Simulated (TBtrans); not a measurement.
# Eigenchannels: C₆ chain between two Mo chains

The transmission of a C₆ chain between two Mo chains is taken apart here into eigenchannels, independent ways through the junction (PBEsol in SIESTA and TBtrans, SZP basis). They are numbered by size at each energy, so that one number can stand for different waves at different energies. The atoms stand where they were built, without relaxation. Both spins are treated alike.

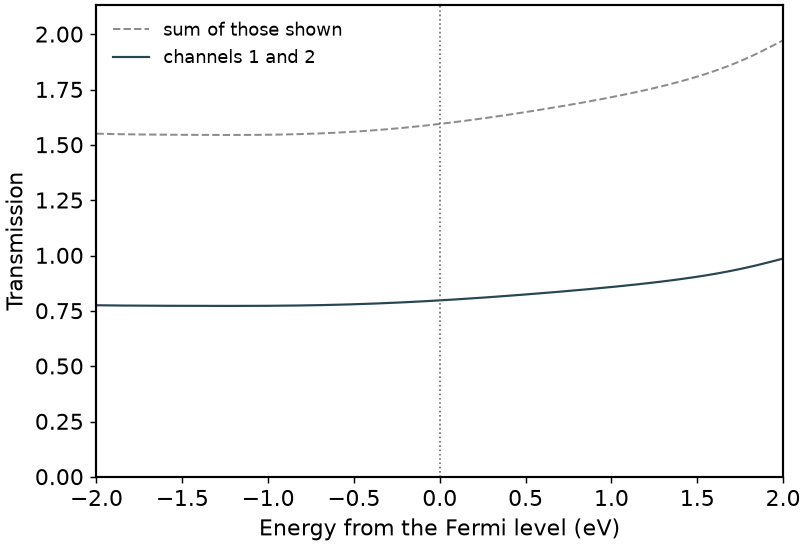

At the Fermi level channel 1, channel 2 and channel 3 pass 0.80, 0.80 and 0.00 of an electron wave for each spin. The leads are straight, evenly spaced chains, which a free chain of such atoms needn't be.

Values given without a source come from calculations.

Cost of the run (TBtrans, transmission, PBEsol, Mo2C, 18 atoms, k-mesh 1×1×2, basis SZP, transverse mesh 1×1): 2.2 s of wall time on 2 MPI ranks of Arm Neoverse V1, shared host. The earlier runs whose files it reads are not counted.
